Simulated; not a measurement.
**CuIrSe₂: single-point calculation**

The run: single-point calculation of CuIrSe₂ (R-3m, 4 atoms in the cell). Method and program: DFT LDA+U, scalar-relativistic, plane waves, PAW, Ueff = 2 eV on Ir atom 2 d, spin-polarised.

The structure was built on a prototype by a generator; it need not be a known phase. It belongs to a series of runs on one base structure; here: total moment locked at zero, no site moments.

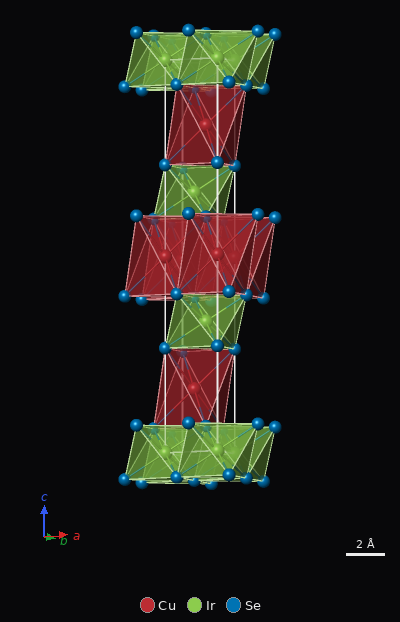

Fig. 1: The structure as given in the input (polyhedral view of the cell 3 times as large as that of the calculation, set on its symmetry axes, seen at an oblique angle; polyhedra are completed across the faces of the cell).

## Key numbers

- outcome: converged
- space group (tolerance 0.01 Å): R-3m (166)
- electrons treated: 68
- free energy: −28984.4865 eV
- Fermi energy: 9.893 eV
- gap on the k-point mesh: 0.32 eV
- net moment of the cell: 0.00 μB
- integrated absolute moment: 0.00 μB
- pressure: −15.90 GPa
- largest force (length of the vector): 0.657 eV/Å
- hardware: 2 threads of Intel Xeon (Granite Rapids), 64 GiB of memory available, shared host
- wall time: 3.8 s (CPU time 7.2 s)
- peak memory: 0.62 GiB

## Notes

The program warns: the SCF threshold is looser than advised for the printed stress. Spin–orbit coupling is left out, which matters for Ir. The cell is under a tension of 15.9 GPa at this level, so it is not at its equilibrium volume.

## Input
```yaml
crystal:
  lattice:
    - [1.90842244, 1.10182821, 6.92830171]
    - [-1.90842244, 1.10182821, 6.92830171]
    - [0.0, -2.20365642, 6.92830171]
  atoms:
    - { symbol: Cu, position: [0.5, 0.5, 0.5] }
    - { symbol: Ir, position: [0.0, 0.0, 0.0] }
    - { symbol: Se, position: [0.2667, 0.2667, 0.2667] }
    - { symbol: Se, position: [0.7333, 0.7333, 0.7333] }
basis:
  ecutwfc: 420
  ecutrho_ratio: 4
kpoints:
  mp_grid: { grid: [6, 6, 6] }
hamiltonian:
  xc: lda
  hubbard: { sites: [{ site: 1, l: d, u_eff: 2.0 }], double_counting: amf }
scf:
  occupations: { method: gaussian, width: 0.05 }
  lower_state_search: "off"
  max_iter: 150
output:
  forces: true
  stress: true
  eigenvalues: true
  populations: true
  hubbard: { sites: [{ site: 1, l: d }] }
magnetization:
  spin_polarized: true
  initial_magnetization: 0.0
  spin_locking: { lock_magnetization: hard }
```

Launch command:
```bash
dft run input.yaml --threads 2 --pin off --max-ram 3072MiB --backend cpu --events-out ev --progress --plain --runs-dir out
```

## The program's output
```
Warning: output.stress: scf.convergence.dr2_threshold = 1e-7 eV (the SCF's general default) is looser than the 4e-10 eV advised for a printed stress (1e-10 eV for each atom of the cell: 4). What an SCF threshold leaves in a stress goes as its square root, and in the free energy as the threshold itself, and one threshold admits the most on a small cell: of the crystals measured, under no hybrid functional and no lock of the moments, on runs that ended without the residual-converged pass, on stresses that held no estimate of that error, the worst erred by over 100 MPa in a component at 1e-7 eV an atom and by under 5 at 1e-10. Set scf.convergence.dr2_threshold to 4e-10 eV or tighter. The threshold is an SCF's pass mark: one that does not reach it within its budget of iterations ends unconverged, or closes short of it on a stop that the run arms, and scf.convergence.dr2_threshold's page says what that costs each kind of run
basis.fft_grid_basis auto: the FFT boxes are laid along the combinations [[1, 0, -1], [0, 1, -1], [0, 0, 1]] of the cell's own vectors, 3.817, 3.817 and 7.270 Å long. The dense box has 27×27×50 points. Along the cell's own vectors, as sized, it would have 50×50×50, 3.43 times as many. Of the 12 symmetry operations that the crystal satisfies within crystal.symmetry.tolerance (time reversal apart; of a slab, those that keep its plane) the dense box along the cell's own vectors carries 12, and the one as laid loses 8 of those. basis.fft_grid_basis: typed keeps the cell's own vectors: state it where this run's energies or levels are differenced outside the engine with another run's, or held beside a run that keeps those vectors.
Cu: projections on atomic orbitals take those of the free atom [Ne] 3s2 3p6 3d10 4s1, of charge +0.00 (hamiltonian.pseudopotentials.projection_atoms); the dataset's partial waves leave at most 2.0e-6 of an orbital's norm unspanned inside its sphere
Ir: projections on atomic orbitals take those of the free atom [Kr 4d10 4f14] 5s2 5p6 5d7 6s2, of charge +0.00 (hamiltonian.pseudopotentials.projection_atoms); the dataset's partial waves leave at most 8.4e-5 of an orbital's norm unspanned inside its sphere
Se: projections on atomic orbitals take those of the free atom [Ar] 3d10 4s2 4p4, of charge +0.00 (hamiltonian.pseudopotentials.projection_atoms); the dataset's partial waves leave at most 2.3e-6 of an orbital's norm unspanned inside its sphere
Engine: dft, x86_64-unknown-linux-gnu
Pseudopotentials: kind: paw
Pseudopotential: Cu, paw, valence charge 19, recommended cutoff 420 eV (normal), Cu.paw
Pseudopotential: Ir, paw, valence charge 17, recommended cutoff 420 eV (normal), Ir.paw
Pseudopotential: Se, paw, valence charge 16, recommended cutoff 420 eV (normal), Se.paw
Functional definition: SPW92
  exchange = slater_x
  correlation = pw_c
Crystal: 4 atoms, lattice volume = 87.411 Å³
Basis set: ecut = 420 eV, 1697 PW (Γ), FFT grids on a1−a3, a2−a3, a3
Bands: 41, of which v1, the nominal top of the filled ones, is band 34 counted from 1 (33 counted from 0)
Symmetry: 12 space group operations
Space group: R-3m (ITA 166), of the structure as read, at distance tolerance 4.4e-5 Å
k-points: 32 of 216
Non-local potential: Cu, projectors of the file, l = 0: 3, l = 1: 2, l = 2: 3, l = 3: 1
Non-local potential: Ir, projectors of the file, l = 0: 3, l = 1: 2, l = 2: 2, l = 3: 1
Non-local potential: Se, projectors of the file, l = 0: 2, l = 1: 2, l = 2: 3, l = 3: 1
PAW form: soft (Blöchl's): semilocal exchange-correlation on the pseudo side does not see the compensation charge
PAW frozen core: Cu, regenerated for the run's functional, and the local potential with it (the file was generated under x = pbe(κ = 0.804, μ = 0.2195149727645171), c = pbe(β = 0.06672455060314922))
PAW frozen core: Ir, regenerated for the run's functional, and the local potential with it (the file was generated under x = pbe(κ = 0.804, μ = 0.2195149727645171), c = pbe(β = 0.06672455060314922))
PAW frozen core: Se, regenerated for the run's functional, and the local potential with it (the file was generated under x = pbe(κ = 0.804, μ = 0.2195149727645171), c = pbe(β = 0.06672455060314922))
PAW one-centre angular grid: Cu, 590 points (default); XC on 64 Gauss nodes
PAW one-centre angular grid: Ir, 590 points (default); XC on 64 Gauss nodes
PAW one-centre angular grid: Se, 590 points (default); XC on 64 Gauss nodes
Initial density: superposition of atomic densities (chi_scale 0.1, normalization cell, long waves kept (reshape's long-wave potential 0.22 eV rms))
Initial wavefunctions: pseudopotential atomic-orbital guess
Functional: x = slater, c = lda
SCF iter   1: F=—  HF=-28985.724885 eV  |F-HF|=—  |Δ(HF+E_count)|=         —  Δρ=3.98e-2 (↑3.98e-2 ↓3.98e-2)  dr2=7.03e0  dr2_m=0.00e0  M=0.000 μB ∫|m|=0.000 μB  β_m=0.30  ethr=3.10e-3  ⟨swp⟩=5.8  Hψ=4521  notcnv=0  defer=1
preconditioner: auto → Kerker (q_TF=auto, 2.616 Å⁻¹)  [metal: Δε(μ)=0.014 eV  Ē_g=8.434 eV  σ=0.050 eV  W_gap=0.16  n_scr=28 (ndim 8)  ℏωp=22.5 eV  f_vac=0.039  D(μ)=3.89/eV (n_scr^D=30)]
spin=Collinear: Kerker preconditioning applied to the charge; magnetization (m = ρ↑ − ρ↓) channel mixes plain (no charge-response kernel on spin).
SCF iter   2: F=—  HF=-28984.694783 eV  |F-HF|=—  |Δ(HF+E_count)|=    1.03e0  Δρ=1.90e-2 (↑1.90e-2 ↓1.90e-2)  dr2=1.49e0  dr2_m=0.00e0  M=0.000 μB ∫|m|=0.000 μB  β_m=0.38  ethr=3.10e-3  ⟨swp⟩=2.0  Hψ=2036  notcnv=0  defer=71
SCF iter   3: F=—  HF=-28984.521591 eV  |F-HF|=—  |Δ(HF+E_count)|=   1.73e-1  Δρ=1.21e-2 (↑1.21e-2 ↓1.21e-2)  dr2=5.62e-1  dr2_m=0.00e0  M=0.000 μB ∫|m|=0.000 μB  β_m=0.50  ethr=2.19e-3  ⟨swp⟩=2.0  Hψ=1719  notcnv=0  defer=70
SCF iter   4: F=—  HF=-28984.503136 eV  |F-HF|=—  |Δ(HF+E_count)|=   1.85e-2  Δρ=8.29e-3 (↑8.29e-3 ↓8.29e-3)  dr2=1.36e-1  dr2_m=0.00e0  M=0.000 μB ∫|m|=0.000 μB  β_m=0.49  ethr=8.27e-4  ⟨swp⟩=2.4  Hψ=1665  notcnv=0  defer=70
SCF iter   5: F=—  HF=-28984.494400 eV  |F-HF|=—  |Δ(HF+E_count)|=   8.74e-3  Δρ=2.08e-3 (↑2.08e-3 ↓2.08e-3)  dr2=3.17e-2  dr2_m=0.00e0  M=0.000 μB ∫|m|=0.000 μB  β_m=0.69  ethr=2.00e-4  ⟨swp⟩=2.0  Hψ=1995  notcnv=0  defer=72
SCF iter   6: F=—  HF=-28984.487864 eV  |F-HF|=—  |Δ(HF+E_count)|=   6.54e-3  Δρ=6.59e-4 (↑6.59e-4 ↓6.59e-4)  dr2=6.08e-3  dr2_m=0.00e0  M=0.000 μB ∫|m|=0.000 μB  β_m=0.84  ethr=4.67e-5  ⟨swp⟩=2.0  Hψ=1410  notcnv=0  defer=72
SCF iter   7: F=—  HF=-28984.487423 eV  |F-HF|=—  |Δ(HF+E_count)|=   4.41e-4  Δρ=1.26e-3 (↑1.26e-3 ↓1.26e-3)  dr2=5.32e-3  dr2_m=0.00e0  M=0.000 μB ∫|m|=0.000 μB  β_m=0.77  ethr=8.93e-6  ⟨swp⟩=3.0  Hψ=2265  notcnv=0  defer=72
SCF iter   8: F=—  HF=-28984.486610 eV  |F-HF|=—  |Δ(HF+E_count)|=   8.13e-4  Δρ=3.74e-4 (↑3.74e-4 ↓3.74e-4)  dr2=6.28e-4  dr2_m=0.00e0  M=0.000 μB ∫|m|=0.000 μB  β_m=0.78  ethr=7.83e-6  ⟨swp⟩=2.2  Hψ=1547  notcnv=0  defer=72
SCF iter   9: F=—  HF=-28984.486530 eV  |F-HF|=—  |Δ(HF+E_count)|=   8.00e-5  Δρ=1.30e-4 (↑1.30e-4 ↓1.30e-4)  dr2=3.19e-5  dr2_m=0.00e0  M=0.000 μB ∫|m|=0.000 μB  β_m=0.84  ethr=9.24e-7  ⟨swp⟩=2.0  Hψ=1521  notcnv=0  defer=72
SCF iter  10: F=—  HF=-28984.486546 eV  |F-HF|=—  |Δ(HF+E_count)|=   1.55e-5  Δρ=3.25e-5 (↑3.25e-5 ↓3.25e-5)  dr2=3.17e-6  dr2_m=0.00e0  M=0.000 μB ∫|m|=0.000 μB  β_m=0.92  ethr=4.70e-8  ⟨swp⟩=2.0  Hψ=2071  notcnv=0  defer=72
SCF iter  11: F=—  HF=-28984.486546 eV  |F-HF|=—  |Δ(HF+E_count)|=   3.81e-7  Δρ=9.24e-6 (↑9.24e-6 ↓9.24e-6)  dr2=3.11e-7  dr2_m=0.00e0  M=0.000 μB ∫|m|=0.000 μB  β_m=0.96  ethr=4.66e-9  ⟨swp⟩=2.0  Hψ=1477  notcnv=0  defer=72
SCF iter  12: F=-28984.486546 eV  HF=-28984.486546 eV  |F-HF|=4.72e-8  |Δ(HF+E_count)|=   1.07e-7  Δρ=4.68e-6 (↑4.68e-6 ↓4.68e-6)  dr2=6.63e-8  dr2_m=0.00e0  M=0.000 μB ∫|m|=0.000 μB  ethr=1.47e-10  ⟨swp⟩=9.8  Hψ=5493  notcnv=0
SCF 1 converged in 12 iterations: F = -28984.486546 eV  dr2 = 6.63e-8
  greatest PAW one-centre occupation: 1.000 electrons in one spin orbital (limit 2), on the Cu atom at site 0 (counted from 0), in its partial waves of l = 1
```

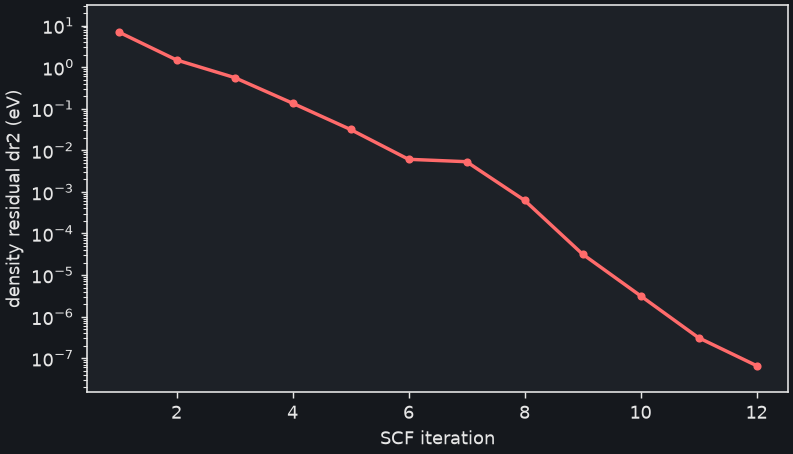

Fig. 2: Convergence of the self-consistent field: density residual dr2 against the SCF iteration. The residual falls at every step.

```
SCF converged after 12 iterations
Stability checked in part: among states of this total moment the steps that led to this state did not find it unstable. No probe was made; neither looks for a lower state of another moment (fixed_total_moment; see scf.lower_state_search)
Magnetization: 0.0000 μB (34.0000 up, 34.0000 down)
Absolute magnetization: 0.0000 μB (∫|ρ↑−ρ↓|)
Spin contamination: 0.0000 ħ² per cell (⟨S²⟩ above its minimum at these occupations)
Per-site moments (μB) at R_I (Å): [(0.0, 1.2497528089101255), (0.0, 1.0736287535866207), (0.0, 1.0736287535866211), (0.0, 1.0736287535866207)]
Free energy (F): -28984.486546 eV
Harris-Foulkes:  -28984.486546 eV  (|F-HF|=4.72e-8)
Internal energy: -28984.486546 eV  (E = F + TS)
E sigma→0 (E₀):  -28984.486546 eV
Entropy (-TS):   -0.000000 eV (-0.000 meV/atom)
Fermi energy:    9.893323 (↑ 9.893323, ↓ 9.893323) eV
--- Per-component energies (eV) ---
  E_band       = -1505.987901
  E_kinetic    = 1154.877680
  E_local      = -11582.433402  (includes V_loc(G=0)·N_el)
  E_nonlocal   = -681.639131
  E_hartree    = 5252.552793
  E_xc         = -553.991145
  E_vxc        = -601.145179  (∫ρ·V_xc dr)
  E_hubbard    = -0.438663  (on-site DFT+U / exact-exchange correction)
  E_vhub       = -0.877323  (the Hubbard potential's part of the band-sum identity)
  E_paw        = -14220.242390  (= ΣΔE_a)
  E_vpaw       = -299.900643  (= ΣTr[D̂ρ^β])
  E_aug_tail   = -0.000947  (compensation charges beyond the density's cutoff)
  E_ewald      = -8358.467327
  E_core_change = 5.295987  (= ΣΔE_core)
  E_smearing   = -0.000000  (= −TS)
  E_closure    = -0.000000  (closes the sum)
  Σ components = -28984.486546   (vs F -28984.486546, Δ=0.00e0)
DFT+U double counting: amf (around mean field; hamiltonian.hubbard.double_counting)
--- Forces (eV/Å), atoms counted from 1 ---
  atom   1  Cu    -0.00000000     0.00000000     0.00000000
  atom   2  Ir     0.00000000     0.00000000     0.00000000
  atom   3  Se     0.00000000    -0.00000000     0.65682430
  atom   4  Se    -0.00000000     0.00000000    -0.65682430
  max |Σ_I F_I| component: 2.22e-16 eV/Å
--- Stress (GPa, compression-positive) ---
      -15.748706       0.000000      -0.000000
       -0.000000     -15.748706       0.000000
       -0.000000      -0.000000     -16.188882
  P = ⅓ Tr σ = -15.8954 GPa (-158.954 kbar)
--- Band table (eV; the first three rows and the last of 64) ---
  k-point 0 ↑: bands = ["-100.3438", "-81.7708", "-58.2381", "-58.1902", "-58.1902", "-38.5789", "-38.5789", "-38.5683", "-38.0680", "-38.0680", "-38.0663", "-38.0643", "-38.0625", "-38.0625", "-38.0609", "-38.0609", "-38.0500", "-38.0500", "-4.1583", "-2.8297", "3.9560", "5.7780", "5.7780", "7.9326", "7.9326", "8.0445", "8.4663", "8.4663", "8.5818", "8.5818", "8.6000", "8.6815", "9.2810", "9.2810", "10.4877", "12.7119", "12.7119", "14.2124", "16.8377", "16.8377", "16.9565"]
  k-point 1 ↑: bands = ["-100.3438", "-81.7708", "-58.2381", "-58.1903", "-58.1903", "-38.5795", "-38.5788", "-38.5698", "-38.0679", "-38.0670", "-38.0662", "-38.0643", "-38.0629", "-38.0623", "-38.0608", "-38.0595", "-38.0532", "-38.0505", "-3.9141", "-2.8006", "4.3153", "5.4928", "5.9379", "6.8635", "7.5303", "8.0231", "8.1022", "8.4602", "8.5407", "8.5642", "8.5914", "8.8103", "9.3521", "9.5793", "10.9141", "12.3156", "12.3743", "14.9126", "16.1826", "17.4842", "17.6847"]
  k-point 2 ↑: bands = ["-100.3438", "-81.7707", "-58.2381", "-58.1905", "-58.1903", "-38.5806", "-38.5792", "-38.5723", "-38.0676", "-38.0666", "-38.0660", "-38.0654", "-38.0628", "-38.0617", "-38.0603", "-38.0588", "-38.0558", "-38.0516", "-3.3336", "-2.7585", "4.5861", "5.3927", "5.6182", "6.1502", "7.2881", "7.3729", "8.1254", "8.4446", "8.4627", "8.5917", "8.6638", "8.9243", "9.1432", "9.3957", "10.6234", "12.0573", "13.3478", "13.9347", "14.9367", "16.2606", "18.0545"]
  k-point 31 ↓: bands = ["-100.3438", "-81.7708", "-58.2381", "-58.1902", "-58.1902", "-38.5789", "-38.5789", "-38.5682", "-38.0680", "-38.0680", "-38.0663", "-38.0643", "-38.0625", "-38.0625", "-38.0609", "-38.0609", "-38.0500", "-38.0500", "-4.0871", "-2.9596", "4.7818", "5.8064", "5.8064", "6.2581", "7.9628", "7.9628", "8.1822", "8.1822", "8.4590", "8.5485", "8.5485", "8.8549", "9.6437", "9.6437", "12.5125", "12.5125", "12.9244", "13.8480", "14.8064", "17.8522", "17.8522"]
Occupation matrices written to [file]
--- Löwdin populations: 4 sites ---
  site symbol       q [e]    m [muB]
     0     Cu     18.5802     0.0000
     1     Ir     16.5867     0.0000
     2     Se     16.3076     0.0000
     3     Se     16.3076     0.0000
  spilling = 0.003203 (of n_electrons = 68.000000)
--- Occupation matrices: 1 shell (run DFT+U table (all-electron-ortho-atomic); ε = 1.46e-3) ---
  Ir1 d_5D: site group D3d (-3m)
  Ir1 d_5D up     Tr n = 3.9417  λ = 0.532 0.532 0.958 0.958 0.962  [2× xz 0.34 (Eg 1.00) Eg(1.00) | 2× x2-y2 0.34 (T2g 1.00) Eg(1.00) | z2 1.00 (T2g 1.00) A1g(1.00)]
  Ir1 d_5D dn     Tr n = 3.9417  λ = 0.532 0.532 0.958 0.958 0.962  [2× xz 0.34 (Eg 1.00) Eg(1.00) | 2× x2-y2 0.34 (T2g 1.00) Eg(1.00) | z2 1.00 (T2g 1.00) A1g(1.00)]
  Tr n, λ and their labels are of the run-group-symmetrised matrices; stabiliser: 24 of 24 elements of G0×{1,Θ} (closed), max defect 2.7e-15 at τ = 3.1e-4
```

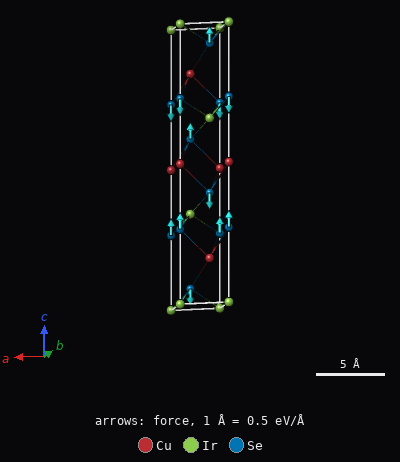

Fig. 3: Forces on the atoms as teal arrows (ball-and-stick view of the cell 3 times as large as that of the calculation, set on its symmetry axes, seen at an oblique angle). The largest act on Se3, Se4 (0.66 eV/Å). Atoms are counted from 1 in the order of the input and aren't labelled in the picture. The geometry is not a stationary point of this energy.
